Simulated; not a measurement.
Run report: YbP, geometry relaxation (part 1 of 2)

System: YbP (P4/nmm, 4 atoms in the cell).
Method: DFT PBE, scalar-relativistic, plane waves, PAW, spin-polarised.

The structure was built on a prototype by a generator; it need not be a known phase. It belongs to a series of runs on one base structure; here: volume × 0.980. Figures and captions count atoms from 1; the log counts them from 0 in places.

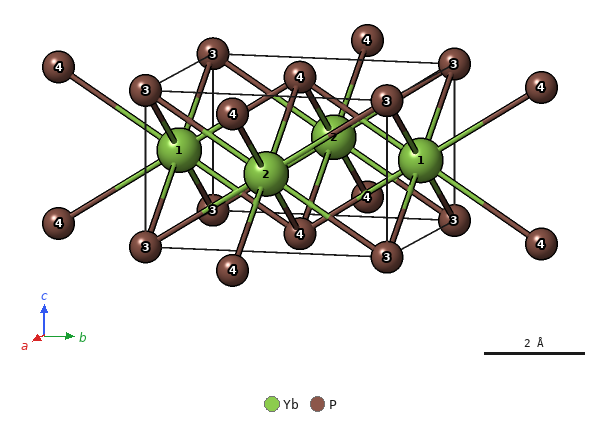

Figure 1. The structure as given in the input (ball-and-stick view of the cell of the calculation, seen slightly off an axis; bonded neighbours outside the cell are drawn too; atoms are numbered from 1 in the order of the input). An atom can appear more than once, as a periodic image.

## Input file
```yaml
crystal:
  lattice:
    - [5.0290253494, 0.0, 0.0]
    - [0.0, 5.0290253494, 0.0]
    - [0.0, 0.0, 3.1758500294]
  atoms:
    - { symbol: Yb, position: [0.5, 0.0, 0.5010571538], spin: 0.05 }
    - { symbol: Yb, position: [0.0, 0.5, 0.4989428462], spin: 0.05 }
    - { symbol: P, position: [0.0, 0.0, 0.0] }
    - { symbol: P, position: [0.5, 0.5, 0.0] }
basis:
  ecutwfc: 420
  ecutrho_ratio: 4
kpoints:
  mp_grid: { grid: [8, 8, 10] }
hamiltonian:
  xc: pbe
scf:
  occupations: { method: gaussian, width: 0.05 }
output:
  forces: true
  stress: true
  eigenvalues: true
  populations: true
magnetization:
  spin_polarized: true
relax:
  f_tol: 0.01
  max_steps: 40
  cell: { stress_tol: 0.1, fix: [volume] }
```

Launched with:
```bash
dft run input.yaml --threads 2 --pin off --max-ram 2662MiB --backend cpu --events-out ev --progress --plain --runs-dir out
```

## Output
```
Warning: where an SCF of this run starts from atoms to list the orders of its open shells, Yb (sites 0, 1, from 0) starts with 0.44 μB on its 4f shell, in the place of the 0.05 μB that the deck gives it: an open f shell starts with all that it can hold by Hund's first rule. To start from spheres of the given moment, type scf.initial_density.shell_occupations: []
Yb: projections on atomic orbitals take those of the free atom [Kr 4d10] 4f14 5s2 5p6 5d0 6s2, of charge +0.00 (hamiltonian.pseudopotentials.projection_atoms); the dataset's partial waves leave at most 1.5e-4 of an orbital's norm unspanned inside its sphere
Engine: dft, aarch64-unknown-linux-gnu
Pseudopotentials: kind: paw
Pseudopotential: Yb, paw, valence charge 24, recommended cutoff 420 eV (normal), Yb.paw
Pseudopotential: P, paw, valence charge 5, recommended cutoff 420 eV (normal), P.paw
Functional definition: PBE
  parameter kappa = 0.804
  parameter beta = 0.06672455060314922
  exchange = pbe_x(kappa = kappa, mu = beta*pi^2/3)
  correlation = pbe_c(beta = beta)
Crystal: 4 atoms, lattice volume = 80.321 Å³
Basis set: ecut = 420 eV, 1559 PW (Γ), exchange–correlation on 72×72×48 points (8 copies of the dense FFT grid, shifted against one another)
Bands: 35, of which v1, the nominal top of the filled ones, is band 29 counted from 1 (28 counted from 0)
Symmetry: 16 space group operations
Space group: P4/nmm (ITA 129), of the structure as read, at distance tolerance 4.3e-5 Å
Magnetic group: BNS 129.411 (UNI 1071), of the structure as read, at distance tolerance 4.3e-5 Å
k-points: 90 of 640
Non-local potential: Yb, projectors of the file, l = 0: 3, l = 1: 2, l = 2: 2, l = 3: 3
Non-local potential: P, projectors of the file, l = 0: 2, l = 1: 2, l = 2: 2
PAW form: soft (Blöchl's): semilocal exchange-correlation on the pseudo side does not see the compensation charge
PAW one-centre angular grid: Yb, 590 points (default); XC on 64 Gauss nodes
PAW one-centre angular grid: P, 110 points (default); XC on 64 Gauss nodes
Initial density: superposition of atomic densities (chi_scale 0.1, normalization cell)
Starting moments: Σ|m| = 0.1 μB on 2 of 4 sites
Initial wavefunctions: pseudopotential atomic-orbital guess
Functional: x = pbe(κ = 0.804, μ = 0.2195149727645171), c = pbe(β = 0.06672455060314922)
SCF iter   1: F=—  HF=-29105.606722 eV  |F-HF|=—  |Δ(HF+E_count)|=         —  Δρ=3.86e-2 (↑3.86e-2 ↓1.40e-2)  dr2=2.42e0  dr2_m=2.56e-1  M=0.397 μB ∫|m|=0.419 μB  β_m=0.30  ethr=3.10e-3  ⟨swp⟩=8.1  Hψ=28207  notcnv=0
Mixer restart at iter 1: flushing history
preconditioner: auto → Kerker (q_TF=auto, 2.584 Å⁻¹)  [metal: Δε(μ)=0.001 eV  Ē_g=9.417 eV  σ=0.050 eV  W_gap=0.01  n_scr=22 (ndim 8)  ℏωp=30.4 eV  f_vac=0.000  D(μ)=6.19/eV (n_scr^D=66)]
spin=Collinear: Kerker preconditioning applied to the charge; magnetization (m = ρ↑ − ρ↓) channel mixes plain (no charge-response kernel on spin).
SCF iter   2: F=—  HF=-29105.345552 eV  |F-HF|=—  |Δ(HF+E_count)|=   2.61e-1  Δρ=2.24e-2 (↑2.24e-2 ↓1.41e-2)  dr2=9.44e-1  dr2_m=1.44e-1  M=0.383 μB ∫|m|=0.398 μB  β_m=0.45  ethr=3.10e-3  ⟨swp⟩=2.9  Hψ=11551  notcnv=0  defer=270
SCF iter   3: F=—  HF=-29105.203841 eV  |F-HF|=—  |Δ(HF+E_count)|=   1.42e-1  Δρ=1.58e-2 (↑1.58e-2 ↓6.34e-3)  dr2=5.14e-1  dr2_m=2.73e-2  M=0.371 μB ∫|m|=0.388 μB  β_m=0.42  ethr=1.63e-3  ⟨swp⟩=3.0  Hψ=12652  notcnv=0  defer=276
SCF iter   4: F=—  HF=-29105.036310 eV  |F-HF|=—  |Δ(HF+E_count)|=   1.68e-1  Δρ=3.51e-3 (↑2.89e-3 ↓3.51e-3)  dr2=2.17e-2  dr2_m=2.18e-4  M=0.340 μB ∫|m|=0.352 μB  β_m=0.71  ethr=8.87e-4  ⟨swp⟩=3.2  Hψ=11934  notcnv=0  defer=276
SCF iter   5: F=—  HF=-29105.081645 eV  |F-HF|=—  |Δ(HF+E_count)|=   4.53e-2  Δρ=6.16e-3 (↑1.07e-3 ↓6.16e-3)  dr2=2.03e-2  dr2_m=8.23e-3  M=0.234 μB ∫|m|=0.247 μB  β_m=0.71  ethr=3.74e-5  ⟨swp⟩=2.5  Hψ=14310  notcnv=0  defer=271
SCF iter   6: F=—  HF=-29105.100039 eV  |F-HF|=—  |Δ(HF+E_count)|=   1.84e-2  Δρ=3.81e-3 (↑9.90e-4 ↓3.81e-3)  dr2=1.65e-2  dr2_m=3.24e-3  M=0.140 μB ∫|m|=0.150 μB  β_m=0.86  ethr=3.50e-5  ⟨swp⟩=2.5  Hψ=12242  notcnv=0  defer=274
SCF iter   7: F=—  HF=-29105.101974 eV  |F-HF|=—  |Δ(HF+E_count)|=   1.94e-3  Δρ=1.42e-3 (↑1.18e-3 ↓1.42e-3)  dr2=1.35e-4  dr2_m=1.22e-3  M=0.084 μB ∫|m|=0.090 μB  β_m=0.93  ethr=2.84e-5  ⟨swp⟩=2.1  Hψ=12302  notcnv=0  defer=274
SCF iter   8: F=—  HF=-29105.101857 eV  |F-HF|=—  |Δ(HF+E_count)|=   1.17e-4  Δρ=3.50e-4 (↑2.41e-4 ↓3.50e-4)  dr2=2.69e-4  dr2_m=5.59e-6  M=0.007 μB ∫|m|=0.008 μB  β_m=0.96  ethr=2.34e-7  ⟨swp⟩=3.1  Hψ=18651  notcnv=0  defer=276
SCF iter   9: F=—  HF=-29105.102118 eV  |F-HF|=—  |Δ(HF+E_count)|=   2.61e-4  Δρ=1.99e-4 (↑1.99e-4 ↓6.17e-5)  dr2=5.10e-5  dr2_m=4.62e-6  M=0.005 μB ∫|m|=0.006 μB  β_m=0.98  ethr=2.34e-7  ⟨swp⟩=2.8  Hψ=12325  notcnv=0  defer=273
SCF iter  10: F=—  HF=-29105.102182 eV  |F-HF|=—  |Δ(HF+E_count)|=   6.44e-5  Δρ=6.28e-5 (↑6.28e-5 ↓4.60e-5)  dr2=9.66e-6  dr2_m=5.99e-8  M=0.001 μB ∫|m|=0.001 μB  β_m=0.99  ethr=8.79e-8  ⟨swp⟩=2.7  Hψ=12932  notcnv=0  defer=273
SCF iter  11: F=—  HF=-29105.102197 eV  |F-HF|=—  |Δ(HF+E_count)|=   1.46e-5  Δρ=3.52e-5 (↑3.52e-5 ↓2.88e-5)  dr2=1.29e-7  dr2_m=7.31e-7  M=0.002 μB ∫|m|=0.002 μB  β_m=1.00  ethr=1.67e-8  ⟨swp⟩=3.1  Hψ=14682  notcnv=0  defer=273
SCF iter  12: F=—  HF=-29105.102197 eV  |F-HF|=—  |Δ(HF+E_count)|=   1.54e-7  Δρ=1.82e-5 (↑1.82e-5 ↓1.07e-5)  dr2=5.29e-8  dr2_m=1.51e-7  M=-0.001 μB ∫|m|=0.001 μB  β_m=1.00  ethr=2.22e-10  ⟨swp⟩=2.8  Hψ=14423  notcnv=0  defer=273
SCF iter  13: F=—  HF=-29105.102197 eV  |F-HF|=—  |Δ(HF+E_count)|=   1.44e-7  Δρ=5.49e-6 (↑5.49e-6 ↓1.98e-6)  dr2=1.19e-8  dr2_m=9.63e-9  M=-0.000 μB ∫|m|=0.000 μB  β_m=1.00  ethr=9.12e-11  ⟨swp⟩=2.5  Hψ=12464  notcnv=0  defer=273
SCF iter  14: F=-29105.102197 eV  HF=-29105.102197 eV  |F-HF|=1.87e-8  |Δ(HF+E_count)|=   2.24e-8  Δρ=2.46e-6 (↑2.46e-6 ↓2.05e-6)  dr2=1.54e-8  dr2_m=3.45e-11  M=-0.000 μB ∫|m|=0.000 μB  ethr=2.04e-11  ⟨swp⟩=10.6  Hψ=34819  notcnv=0
WARN: the starting moments were not kept: the SCF closed with an absolute magnetisation of 3.7e-5 μB, where they sum to 0.1 μB in size (2 sites). That is at most 0.1 of that sum. Measured as dr2_m measures the in/out step, that magnetisation stands 1.0e-9 eV from none, at or under the dr2_threshold of 1.0e-7 eV: it is no larger than a step whose dr2_m would equal this threshold. The system may hold no moment; this SCF shows only that its start led to no more than that. To try another start: raise the starting moments (crystal.atoms[].spin, magnetization.per_species, magnetization.initial_magnetization, or on a non-collinear deck that types none of these the spinor_matrix: blocks that start its atoms; where the total moment is fixed, keep their sum and leave initial_magnetization as it is; typed ones take the place of any that the run laid by itself, positive ones on a crystal's lanthanoids without a Hubbard term where scf.initial_density.shell_occupations: [] is typed) or, if the notice of its spin-set hold's release reads "site moments contracting" or "site moments show no strong build", lengthen the hold (scf.mixing.spin_hold: { on: { confirm: 4 } }). Each may lead to a state that holds a moment. A second SCF, from the converged charge density, with the starting moments and any scf.initial_density.shell_occupations laid on it anew, would have followed, and was not run: the deck does not ask for one (magnetization.retry_lost_moments is false, the default). To let it run, set magnetization.retry_lost_moments: true and run the deck again, where that key's refused combinations let it; where memory then withholds it, that run's warning says so.
SCF 1 converged in 14 iterations: F = -29105.102197 eV  dr2 = 1.54e-8
  greatest PAW one-centre occupation: 0.997 electrons in one spin orbital (limit 2), on the Yb atom at site 1 (counted from 0), in its partial waves of l = 0
relax step   1: F+E_penalty+E_count = -29105.10219708 eV  Δ(F+E_penalty+E_count) = +0.000e0 eV  max|allowed force component| = 1.450e-4 eV/Å  Δτ_max = 0.0000 Å  P = +1.381 GPa  Ω = 80.321 Å³  fix = [volume]  reactions: volume +1.381 GPa  (14 SCF iters, dr2 threshold 1.00e-7 eV, accepted)
Initial density: handed on by an earlier stage of this run
Starting moments: Σ|m| = 0.1 μB on 2 of 4 sites; this step starts from the density that it was given
Initial wavefunctions: those handed on with the density
iter 1 solved again at ethr=9.36e-8 eV; its pass at ethr=3.10e-3 eV (dr2=5.43e-5 eV) is discarded
SCF iter   1: F=—  HF=-29105.102292 eV  |F-HF|=—  |Δ(HF+E_count)|=         —  Δρ=1.01e-4 (↑1.01e-4 ↓9.97e-5)  dr2=3.01e-5  dr2_m=1.86e-8  M=-0.000 μB ∫|m|=0.000 μB  β_m=0.65  ethr=9.36e-8  ⟨swp⟩=3.0  Hψ=37649  notcnv=0
preconditioner: auto → Kerker (q_TF=auto, 2.584 Å⁻¹)  [metal: Δε(μ)=0.011 eV  Ē_g=9.422 eV  σ=0.050 eV  W_gap=0.12  n_scr=22 (ndim 8)  ℏωp=30.4 eV  f_vac=0.000  D(μ)=4.41/eV (n_scr^D=38)]
spin=Collinear: Kerker preconditioning applied to the charge; magnetization (m = ρ↑ − ρ↓) channel mixes plain (no charge-response kernel on spin).
SCF iter   2: F=—  HF=-29105.102298 eV  |F-HF|=—  |Δ(HF+E_count)|=   5.60e-6  Δρ=4.86e-5 (↑4.86e-5 ↓4.85e-5)  dr2=8.44e-6  dr2_m=2.89e-9  M=-0.000 μB ∫|m|=0.000 μB  β_m=0.65  ethr=5.19e-8  ⟨swp⟩=2.1  Hψ=9462  notcnv=0
SCF iter   3: F=—  HF=-29105.102299 eV  |F-HF|=—  |Δ(HF+E_count)|=   1.41e-6  Δρ=6.00e-5 (↑6.00e-5 ↓5.96e-5)  dr2=1.11e-5  dr2_m=1.53e-10  M=-0.000 μB ∫|m|=0.000 μB  β_m=0.49  ethr=1.46e-8  ⟨swp⟩=3.3  Hψ=14707  notcnv=0
SCF iter   4: F=—  HF=-29105.102298 eV  |F-HF|=—  |Δ(HF+E_count)|=   1.05e-6  Δρ=1.11e-5 (↑1.11e-5 ↓1.06e-5)  dr2=4.81e-7  dr2_m=2.32e-10  M=-0.000 μB ∫|m|=0.000 μB  β_m=0.69  ethr=1.46e-8  ⟨swp⟩=3.2  Hψ=13739  notcnv=0
SCF iter   5: F=—  HF=-29105.102298 eV  |F-HF|=—  |Δ(HF+E_count)|=   1.34e-7  Δρ=8.29e-6 (↑8.29e-6 ↓8.07e-6)  dr2=3.23e-7  dr2_m=1.31e-11  M=-0.000 μB ∫|m|=0.000 μB  β_m=0.79  ethr=8.29e-10  ⟨swp⟩=2.0  Hψ=11522  notcnv=0
SCF iter   6: F=—  HF=-29105.102298 eV  |F-HF|=—  |Δ(HF+E_count)|=   8.16e-8  Δρ=1.99e-6 (↑1.84e-6 ↓1.99e-6)  dr2=7.08e-9  dr2_m=7.71e-12  M=-0.000 μB ∫|m|=0.000 μB  β_m=0.85  ethr=5.57e-10  ⟨swp⟩=2.2  Hψ=11732  notcnv=0
SCF iter   7: F=—  HF=-29105.102298 eV  |F-HF|=—  |Δ(HF+E_count)|=  8.73e-11  Δρ=1.04e-6 (↑9.60e-7 ↓1.04e-6)  dr2=2.77e-9  dr2_m=1.76e-12  M=-0.000 μB ∫|m|=0.000 μB  β_m=0.93  ethr=1.22e-11  ⟨swp⟩=2.1  Hψ=11269  notcnv=0
SCF iter   8: F=-29105.102298 eV  HF=-29105.102298 eV  |F-HF|=5.48e-9  |Δ(HF+E_count)|=   1.65e-9  Δρ=1.22e-6 (↑1.17e-6 ↓1.22e-6)  dr2=4.41e-9  dr2_m=4.31e-13  M=-0.000 μB ∫|m|=0.000 μB  ethr=4.78e-12  ⟨swp⟩=2.9  Hψ=26263  notcnv=0
the starting moments were not kept: the SCF closed with an absolute magnetisation of 4.1e-6 μB, where they sum to 0.1 μB in size (2 sites). That is at most 0.1 of that sum. Measured as dr2_m measures the in/out step, that magnetisation stands 1.3e-11 eV from none, at or under the dr2_threshold of 6.1e-8 eV: it is no larger than a step whose dr2_m would equal this threshold.
SCF 2 converged in 8 iterations: F = -29105.102298 eV  dr2 = 4.41e-9
relax step   2: F+E_penalty+E_count = -29105.10229811 eV  Δ(F+E_penalty+E_count) = -1.010e-4 eV  max|allowed force component| = 1.892e-4 eV/Å  Δτ_max = 0.0001 Å  P = +1.350 GPa  Ω = 80.321 Å³  energy of the carried Pulay correction = -3.448e-7 eV  fix = [volume]  reactions: volume +1.350 GPa  (8 SCF iters, dr2 threshold 6.14e-8 eV, accepted)
Initial wavefunctions: pseudopotential atomic-orbital guess (no wavefunctions were taken with the density)
iter 1 solved again at ethr=4.05e-8 eV; its pass at ethr=3.10e-3 eV (dr2=2.35e-5 eV) is discarded
```

Cost: the PBE fixed-volume relaxation behind this (4 atoms in its input) needed 75 s on 2 threads of Arm Neoverse V1, with a peak memory of 0.64 GiB. The host was shared, and the program was a development build.
